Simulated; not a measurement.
# Run report: WH3ClOF3, geometry relaxation (part 1 of 2)

The run: geometry relaxation of WH3ClOF3, multiplicity 2. Method and program: UKS PBE/def2-SVP.

The input holds or restrains some coordinates. It belongs to a series of runs on one base structure; here: pulled along the bonds that form and break, towards end B. Figures and captions count atoms from 1; the log counts them from 0 in places.

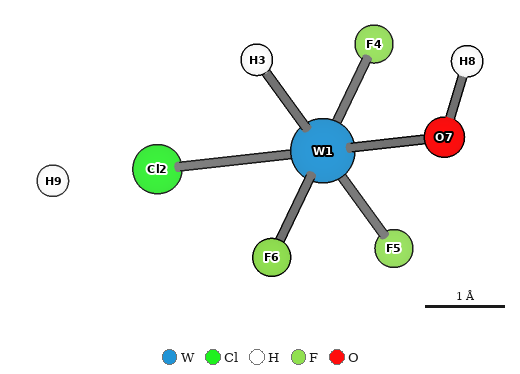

**Figure 1.** The structure as given in the input (ball-and-stick view, seen at a tilt; atoms are numbered from 1 in the order of the input). Sticks mark near contacts. Bond lengths as drawn: Cl–W 2.64 Å, F–W 1.85 Å, H–O 1.01 Å, H–W 1.72 Å and O–W 1.94 Å.

## Input
```yaml
crystal:
  periodic: [false, false, false]
  atoms:
    - { symbol: W, position_ang: [0.0, 0.0, 0.0] }
    - { symbol: Cl, position_ang: [0.0, 0.0, 2.64] }
    - { symbol: H, position_ang: [1.72, 0.0, 0.0] }
    - { symbol: F, position_ang: [0.0, 1.85, 0.0] }
    - { symbol: F, position_ang: [-1.85, 0.0, 0.0] }
    - { symbol: F, position_ang: [0.0, -1.85, 0.0] }
    - { symbol: O, position_ang: [0.0, 0.0, -1.94] }
    - { symbol: H, position_ang: [0.5278, 0.7924, -2.2771] }
    - { symbol: H, position_ang: [0.0, 0.0, 4.31] }
magnetization:
  spin_polarized: true
  initial_magnetization: 1
basis:
  gaussian: { orbitals: def2-SVP }
hamiltonian:
  xc: pbe
relax:
  f_tol: 0.15
  max_steps: 25
  restrain:
    - { distance: [1, 8], at: 1.37, k: 30.0 }
    - { distance: [0, 1], at: 3.59, k: 30.0 }
output:
  orbitals: {}
```

Hardware: 4 threads of Arm Neoverse V1, 24 GiB of memory available, shared host.

Launch command:
```bash
dft run input.yaml --threads 4 --pin off --max-ram 5120MiB --backend cpu --events-out ev --progress --plain --runs-dir out
```

## Log
```
The last accepted step is kept in [file] (removed where the run ends without a failure and the disk answers)
Engine: dft, aarch64-unknown-linux-gnu
Functional definition: PBE
  parameter kappa = 0.804
  parameter beta = 0.06672455060314922
  exchange = pbe_x(kappa = kappa, mu = beta*pi^2/3)
  correlation = pbe_c(beta = beta)
1263 factors; their error is unknown
mean field evaluation 1: about -24559.4672 eV, gradient 5.6e1 eV
mean field evaluation 2: about -24300.5762 eV, gradient 2.2e2 eV
mean field evaluation 4: about -24566.9693 eV, gradient 3.2e1 eV
mean field evaluation 8: about -24571.1746 eV, gradient 2.4e0 eV
mean field evaluation 16: about -24571.2148 eV, gradient 5.6e-2 eV
mean field evaluation 32: about -24571.1433 eV, gradient 8.3e-4 eV
mean field -24571.14333410 eV, -902.9728626092 hartree, gradient 6.1e-6 eV, S^2 0.760459; 5 other end points of the search recorded, 0 dependent functions left out
the calculation of the forces begins
reference -24571.14340649 eV, -902.9728652693 hartree; 35, 34 occupied and 86, 87 virtual orbitals, 1263 factors
relax step   1: F+E_penalty+E_count = -24571.14333410 eV  Δ(F+E_penalty+E_count) = +0.000e0 eV  max|allowed force component| = 2.585e0 eV/Å  E_restraint = 14.88750000 eV  max|allowed force component, restraints' pulls added| = 3.910e1 eV/Å  Δτ_max = 0.0000 Å  (164 SCF iters, accepted)
  distance Cl 1 - H 8 = 1.6700 Å
  distance W 0 - Cl 1 = 2.6400 Å
these checks for a lower state are left out or cut short: starts, cluster_reference, orbital_swaps, neighbouring_geometries, increment
1263 factors; their error is unknown
mean field evaluation 64: about -24572.0656 eV, gradient 1.1e0 eV
mean field -24572.02263886 eV, -903.0051764629 hartree, gradient 1.7e-5 eV, S^2 0.752477; 1 other end points of the search recorded, 0 dependent functions left out
[... from here on the field's lines of each further geometry are left out, up to the last ...]
relax step   2: F+E_penalty+E_count = -24572.02263886 eV  Δ(F+E_penalty+E_count) = -8.793e-1 eV  max|allowed force component| = 3.023e0 eV/Å  E_restraint = 5.69208898 eV  max|allowed force component, restraints' pulls added| = 2.392e1 eV/Å  Δτ_max = 0.1916 Å  (72 SCF iters, accepted)
relax step   3: F+E_penalty+E_count = -24572.24443413 eV  Δ(F+E_penalty+E_count) = -2.218e-1 eV  max|allowed force component| = 4.853e0 eV/Å  E_restraint = 1.37131592 eV  max|allowed force component, restraints' pulls added| = 4.359e0 eV/Å  Δτ_max = 0.1948 Å  (63 SCF iters, accepted)
relax step   4: F+E_penalty+E_count = -24572.66309382 eV  Δ(F+E_penalty+E_count) = -4.187e-1 eV  max|allowed force component| = 2.017e0 eV/Å  E_restraint = 0.11953570 eV  max|allowed force component, restraints' pulls added| = 1.322e0 eV/Å  Δτ_max = 0.1949 Å  (53 SCF iters, accepted)
relax step   5: F+E_penalty+E_count = -24573.00923097 eV  Δ(F+E_penalty+E_count) = -3.461e-1 eV  max|allowed force component| = 1.396e0 eV/Å  E_restraint = 0.01497880 eV  max|allowed force component, restraints' pulls added| = 8.862e-1 eV/Å  Δτ_max = 0.1944 Å  (46 SCF iters, accepted)
relax step   6: F+E_penalty+E_count = -24573.19532362 eV  Δ(F+E_penalty+E_count) = -1.861e-1 eV  max|allowed force component| = 1.261e0 eV/Å  E_restraint = 0.02628465 eV  max|allowed force component, restraints' pulls added| = 8.736e-1 eV/Å  Δτ_max = 0.2000 Å  (42 SCF iters, accepted)
relax step   7: F+E_penalty+E_count = -24573.25851268 eV  Δ(F+E_penalty+E_count) = -6.319e-2 eV  max|allowed force component| = 1.160e0 eV/Å  E_restraint = 0.01576391 eV  max|allowed force component, restraints' pulls added| = 1.156e0 eV/Å  Δτ_max = 0.1952 Å  (47 SCF iters, accepted)
relax step   8: F+E_penalty+E_count = -24573.28683943 eV  Δ(F+E_penalty+E_count) = -2.833e-2 eV  max|allowed force component| = 1.680e0 eV/Å  E_restraint = 0.00810611 eV  max|allowed force component, restraints' pulls added| = 1.749e0 eV/Å  Δτ_max = 0.1946 Å  (44 SCF iters, accepted)
relax step   9: F+E_penalty+E_count = -24573.40826568 eV  Δ(F+E_penalty+E_count) = -1.214e-1 eV  max|allowed force component| = 1.133e0 eV/Å  E_restraint = 0.00856936 eV  max|allowed force component, restraints' pulls added| = 5.610e-1 eV/Å  Δτ_max = 0.2000 Å  (46 SCF iters, accepted)
relax step  10: F+E_penalty+E_count = -24573.41460177 eV  Δ(F+E_penalty+E_count) = -6.336e-3 eV  max|allowed force component| = 1.518e0 eV/Å  E_restraint = 0.00493352 eV  max|allowed force component, restraints' pulls added| = 1.518e0 eV/Å  Δτ_max = 0.1915 Å  (47 SCF iters, accepted)
relax step  11: F+E_penalty+E_count = -24573.47497249 eV  Δ(F+E_penalty+E_count) = -6.037e-2 eV  max|allowed force component| = 1.020e0 eV/Å  E_restraint = 0.00375386 eV  max|allowed force component, restraints' pulls added| = 7.744e-1 eV/Å  Δτ_max = 0.1608 Å  (44 SCF iters, accepted)
relax step  12: F+E_penalty+E_count = -24573.52101643 eV  Δ(F+E_penalty+E_count) = -4.604e-2 eV  max|allowed force component| = 8.417e-1 eV/Å  E_restraint = 0.01195920 eV  max|allowed force component, restraints' pulls added| = 2.772e-1 eV/Å  Δτ_max = 0.2000 Å  (44 SCF iters, accepted)
relax step  13: F+E_penalty+E_count = -24573.53750972 eV  Δ(F+E_penalty+E_count) = -1.649e-2 eV  max|allowed force component| = 7.898e-1 eV/Å  E_restraint = 0.01521523 eV  max|allowed force component, restraints' pulls added| = 1.504e-1 eV/Å  Δτ_max = 0.0801 Å  (37 SCF iters, accepted)
relax step  14: F+E_penalty+E_count = -24573.52842974 eV  Δ(F+E_penalty+E_count) = +9.080e-3 eV  max|allowed force component| = 1.264e0 eV/Å  E_restraint = 0.00184274 eV  max|allowed force component, restraints' pulls added| = 1.004e0 eV/Å  Δτ_max = 0.1959 Å  (45 SCF iters, accepted)
relax step  15: F+E_penalty+E_count = -24573.56229539 eV  Δ(F+E_penalty+E_count) = -3.387e-2 eV  max|allowed force component| = 1.016e0 eV/Å  E_restraint = 0.01058700 eV  max|allowed force component, restraints' pulls added| = 3.436e-1 eV/Å  Δτ_max = 0.1137 Å  (43 SCF iters, accepted)
relax step  16: F+E_penalty+E_count = -24573.57688584 eV  Δ(F+E_penalty+E_count) = -1.459e-2 eV  max|allowed force component| = 9.303e-1 eV/Å  E_restraint = 0.01765727 eV  max|allowed force component, restraints' pulls added| = 1.146e-1 eV/Å  Δτ_max = 0.1409 Å  (43 SCF iters, accepted)
relax step  17: F+E_penalty+E_count = -24573.53453535 eV  Δ(F+E_penalty+E_count) = +4.235e-2 eV  max|allowed force component| = 1.801e0 eV/Å  E_restraint = 0.00015531 eV  max|allowed force component, restraints' pulls added| = 1.894e0 eV/Å  Δτ_max = 0.1960 Å  (43 SCF iters, rejected (line search))
relax step  18: F+E_penalty+E_count = -24573.57437018 eV  Δ(F+E_penalty+E_count) = +2.516e-3 eV  max|allowed force component| = 1.190e0 eV/Å  E_restraint = 0.00880349 eV  max|allowed force component, restraints' pulls added| = 4.938e-1 eV/Å  Δτ_max = 0.0959 Å  (38 SCF iters, accepted)
relax step  19: F+E_penalty+E_count = -24573.59302948 eV  Δ(F+E_penalty+E_count) = -1.866e-2 eV  max|allowed force component| = 9.640e-1 eV/Å  E_restraint = 0.01844767 eV  max|allowed force component, restraints' pulls added| = 8.072e-2 eV/Å  Δτ_max = 0.1000 Å  (39 SCF iters, accepted)
relax step  20: F+E_penalty+E_count = -24573.57576876 eV  Δ(F+E_penalty+E_count) = +1.726e-2 eV  max|allowed force component| = 1.419e0 eV/Å  E_restraint = 0.00376055 eV  max|allowed force component, restraints' pulls added| = 9.444e-1 eV/Å  Δτ_max = 0.1473 Å  (38 SCF iters, rejected (line search))
relax step  21: F+E_penalty+E_count = -24573.58959052 eV  Δ(F+E_penalty+E_count) = +3.439e-3 eV  max|allowed force component| = 1.126e0 eV/Å  E_restraint = 0.01224191 eV  max|allowed force component, restraints' pulls added| = 2.727e-1 eV/Å  Δτ_max = 0.0725 Å  (39 SCF iters, accepted)
relax step  22: F+E_penalty+E_count = -24573.59263938 eV  Δ(F+E_penalty+E_count) = -3.049e-3 eV  max|allowed force component| = 1.117e0 eV/Å  E_restraint = 0.01258046 eV  max|allowed force component, restraints' pulls added| = 2.461e-1 eV/Å  Δτ_max = 0.0716 Å  (39 SCF iters, accepted)
the calculation of the forces begins
reference -24573.59569538 eV, -903.0629852240 hartree; 35, 34 occupied and 86, 87 virtual orbitals, 1263 factors
relax step  23: F+E_penalty+E_count = -24573.59562724 eV  Δ(F+E_penalty+E_count) = -2.988e-3 eV  max|allowed force component| = 1.064e0 eV/Å  E_restraint = 0.01435024 eV  max|allowed force component, restraints' pulls added| = 1.341e-1 eV/Å  Δτ_max = 0.0248 Å  (40 SCF iters, accepted)
  distance Cl 1 - H 8 = 1.3391 Å
  distance W 0 - Cl 1 = 3.5882 Å
1263 factors; their error is unknown
mean field evaluation 288: about -24573.5955 eV, gradient 1.6e-1 eV
```

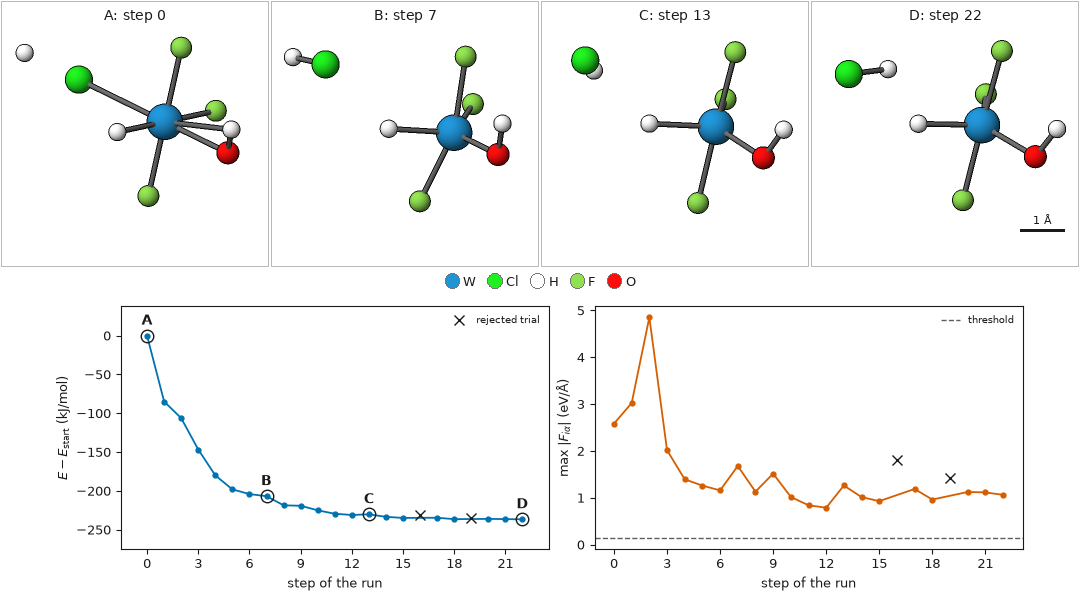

**Figure 2.** Frames of the restrained relaxation (ball-and-stick view, seen at a tilt) above the curves, on which the letters mark them (the first geometry is step 0 here and step 1 in the log).

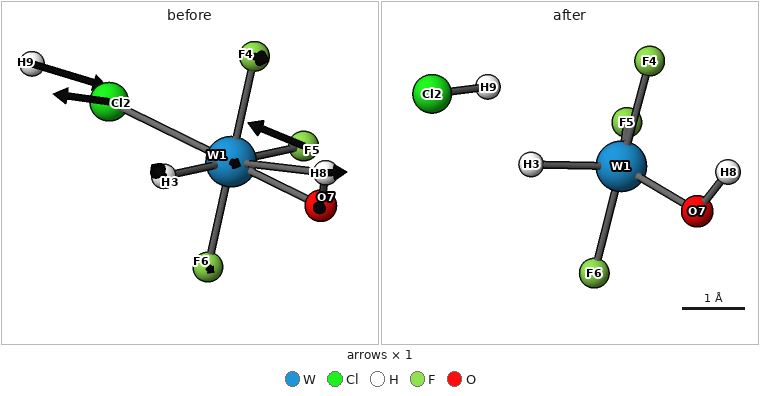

**Figure 3.** Before (left) and after (right) the restrained relaxation, at one scale (ball-and-stick view, seen at a tilt). The black arrows give the displacements, at true length. After 22 geometry steps the energy has fallen by 236.6 kJ/mol. The largest force component goes from 2.6 to 1.1 eV/Å. The line search rejected the trial steps at points 16, 19 (counted from 0) and went back. The atom that moves furthest after the best rigid fit is H9 (1.28 Å). Largest moves by element: H 1.28 Å, F 1.02 Å, Cl 0.93 Å, O 0.24 Å, W 0.20 Å. Among the contacts that change: W1–Cl2 2.640 → 3.588 Å, Cl2–H9 1.670 → 1.339 Å, W1–F4 1.850 → 1.923 Å, W1–O7 1.940 → 1.869 Å. Bonds break: W1–Cl2 (2.64 → 3.59 Å). Among the angles that change: H3–W1–F5 180.0° → 120.5°, F5–W1–O7 90.0° → 135.6°, H3–W1–O7 90.0° → 103.9°. (Atoms are counted from 1 in the order of the input.)

```
mean field -24573.59562724 eV, -903.0629827198 hartree, gradient 1.8e-5 eV, S^2 0.753460; 5 other end points of the search recorded, 0 dependent functions left out
the calculation of the forces begins
reference -24573.59569538 eV, -903.0629852240 hartree; 35, 34 occupied and 86, 87 virtual orbitals, 1263 factors
Total energy: -24573.59569538 eV, -903.0629852240 hartree
Atom 0 at    -0.015844    -0.016497    -0.197422 Å, force     0.010612    -0.024862     0.005403 eV/Å
Atom 1 at     0.584329     0.022907     3.339980 Å, force    -1.063673    -0.092676    -0.132167 eV/Å
Atom 2 at     1.549586     0.089274     0.444590 Å, force     0.012936     0.006898     0.000023 eV/Å
Atom 3 at    -0.042386     1.898493    -0.367286 Å, force    -0.002877    -0.005701     0.012334 eV/Å
Atom 4 at    -1.508759     0.017211     0.931777 Å, force    -0.001508     0.002251     0.013183 eV/Å
Atom 5 at     0.071073    -1.917556    -0.102087 Å, force    -0.002627     0.008740     0.009042 eV/Å
Atom 6 at     0.258825    -0.041767    -2.045620 Å, force    -0.002770     0.021349     0.025092 eV/Å
Atom 7 at     0.247262     0.825653    -2.506107 Å, force    -0.000814    -0.011348    -0.001591 eV/Å
Atom 8 at    -0.746285    -0.085319     3.235074 Å, force     1.050721     0.095348     0.068681 eV/Å
Dipole moment:    -0.164263     0.212801    -0.167152 e Å
```

Cost: the PBE/def2-SVP relaxation behind this (9 atoms in its input) needed 91 s on 4 threads of Arm Neoverse V1. The machine was shared, and the program was a development build.
